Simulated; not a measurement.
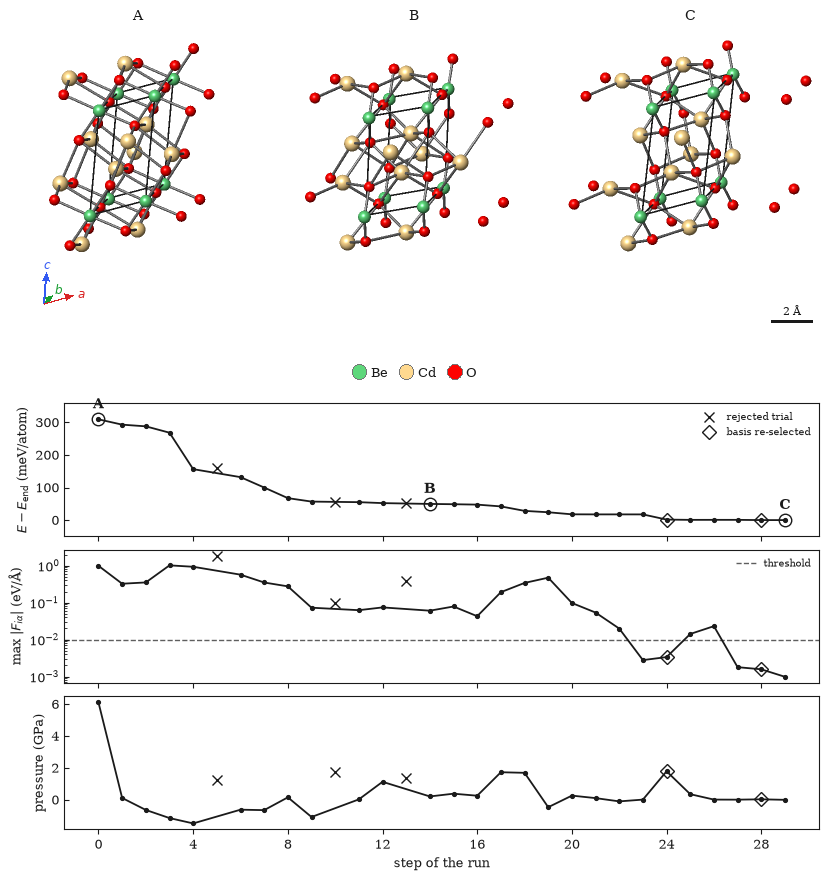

Frames of a relaxation of crystalline BeCd$_{2}$O$_{3}$ (built on the NaPr2Se3-71 type type), marked on the history of the run. The picture is a ball-and-stick view of the cell of the calculation, reduced to other axes, seen slightly off an axis. Lengths and directions refer to the drawn axes.

Case: shaken.

Computed with DFT, PBEsol, plane waves, PAW. Settings: plane-wave cutoff 420 eV; k-point mesh 8 × 8 × 8; occupations fermi dirac; smearing width 0.05 eV; no spin polarisation; cell and atoms relaxed; force threshold 0.01 eV/Å; at most 120 steps.

Question: What happens along the run?

Answer: The run was cut off at its time limit before the program reported convergence, but its last step already meets the force threshold: the largest component is 0.00099 eV/Å against 0.01 eV/Å. The pressure is within 0.01 GPa of its target. Over 24 accepted moves (29 points after the start) the energy falls by 309 meV per atom. The largest force component goes from 0.99 to 0.00099 eV/Å. The pressure goes from 6.10 to 0.00 GPa. The line search rejected the trial steps at points 5, 10, 13 of the run, counted from 0. The SCF was repeated twice at an unchanged geometry on a basis and grid sized afresh for the cell, which shifted the energy by 15.9 meV per atom at most. The largest moves relative to the cell, 1.66 Å, are those of O atoms. Largest moves by element: O 1.66 Å, Cd 0.55 Å, Be 0.39 Å. The volume changes by +18.8 %, with a 2.904 → 3.189 Å (+9.8 %), b 4.679 → 4.995 Å (+6.8 %), c 5.357 → 5.535 Å (+3.3 %), α 64.5° → 63.2°, β 75.0° → 74.1°, γ 89.7° → 90.0°. Some distances before and after: Be–O 1.909 → 3.596 Å, Cd–O 3.811 → 2.249 Å, Cd–O 3.758 → 2.249 Å, Cd–O 2.386 → 3.856 Å. New near contacts form, among them: Be–O (2.30 → 1.56 Å), Cd–O (3.76 → 2.25 Å), Cd–O (3.81 → 2.25 Å). Near contacts open, among them: Be–O (1.91 → 3.60 Å), Be–O (1.92 → 3.59 Å), Cd–O (2.30 → 3.76 Å), Cd–O (2.39 → 3.86 Å). Bond angles that change, for instance: O–Cd–O 173.0° → 110.4°, O–Cd–O 173.0° → 110.5°, O–Be–O 179.0° → 117.7°. The space group (tolerance 0.01 Å) goes from P1 (No. 1) to C2 (No. 5). Energy changes below include the shifts from bases selected anew. From step 0 to 14: O atoms move most (0.98 Å), volume +8.0 %, energy −260 meV per atom. From step 14 to 29: O atoms move most (0.70 Å), volume +10.0 %, energy −49.6 meV per atom.

```
step  E − E(0), meV/atom  largest force component, eV/Å  pressure, GPa  volume, Å³/atom                      note
   0                0.00                         0.9914           6.10           10.497                          
   1              -16.37                         0.3249           0.11           10.765                          
   2              -21.54                         0.3524          -0.64           10.798                          
   3              -41.06                         1.0205          -1.15           10.836                          
   4             -152.99                         0.9341          -1.48           11.059                          
   5             -150.63                         1.8419           1.21           11.126                  rejected
   6             -177.49                         0.5714          -0.62           11.081                          
   7             -209.40                         0.3509          -0.65           11.223                          
   8             -241.95                         0.2758           0.15           11.315                          
   9             -252.57                         0.0730          -1.08           11.449                          
  10             -253.18                         0.0987           1.75           11.236                  rejected
  11             -254.33                         0.0625           0.02           11.357                          
  12             -257.23                         0.0744           1.13           11.263                          
  13             -255.69                         0.3840           1.34           11.294                  rejected
  14             -259.77                         0.0606           0.21           11.342                          
  15             -260.65                         0.0787           0.38           11.374                          
  16             -261.88                         0.0430           0.25           11.542                          
  17             -267.35                         0.1921           1.73           11.744                          
  18             -281.06                         0.3415           1.69           12.007                          
  19             -285.32                         0.4738          -0.47           12.347                          
  20             -291.65                         0.0980           0.26           12.253                          
  21             -291.86                         0.0539           0.10           12.270                          
  22             -291.87                         0.0199          -0.10           12.281                          
  23             -291.91                         0.0028           0.01           12.273                          
  24             -307.83                         0.0034           1.78           12.273  same geometry, new basis
  25             -308.67                         0.0142           0.35           12.426                          
  26             -308.61                         0.0231           0.01           12.468                          
  27             -308.61                         0.0018           0.01           12.470                          
  28             -309.37                         0.0016           0.03           12.470  same geometry, new basis
  29             -309.36                         0.0010           0.00           12.475
```

Timing: the PBEsol relaxation behind this (6 atoms in its input) was stopped at its time limit after 25 min of wall time on 2 threads of Intel Xeon at 2.5 GHz (Skylake/Cascade Lake), with a peak memory of 0.83 GiB. Launch command: `dft run input.yaml --threads 2 --pin off --max-ram 2211MiB --backend cpu --events-out ev --progress --plain --runs-dir out`. The host was shared, and the program was a development build.
